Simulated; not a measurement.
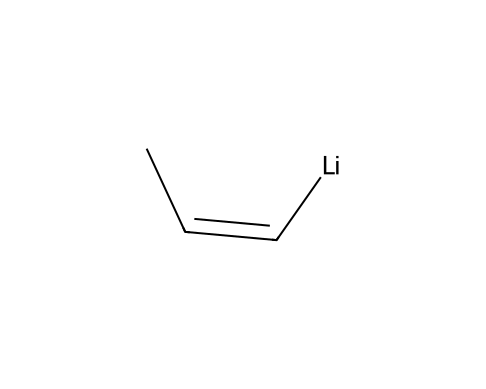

The drawing above gives the connectivity. The computed structure is the end point of a PBE0-D4/def2-TZVP optimisation. No frequency run is at hand to confirm it as a minimum.

What does the molecule look like in three dimensions?

It has 9 atoms: 3 carbon, 5 hydrogen and 1 lithium (C3H5Li). Its SMILES string is `[Li]/[CH]=C\C`. Among its groups: alkene. The point group is Cs. Coordination: 2 C trigonal planar; 1 C tetrahedral.

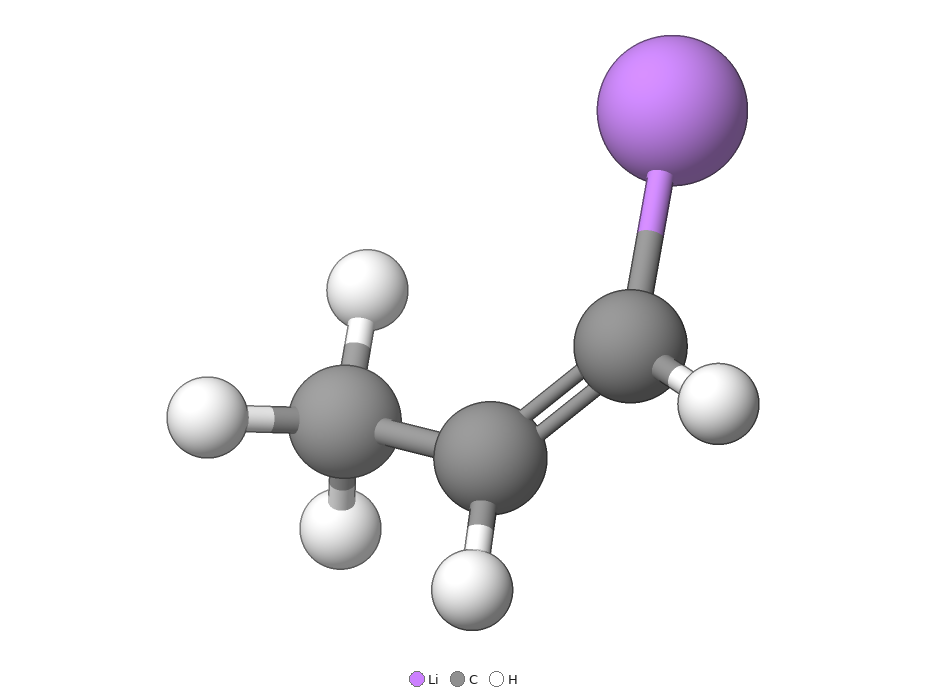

The PBE0-D4/def2-TZVP relaxation behind this (9 atoms in its input) took 24 s (wall time) on 2 threads of Intel Xeon Platinum 8259CL. The host was shared with other jobs. The program was a development build.
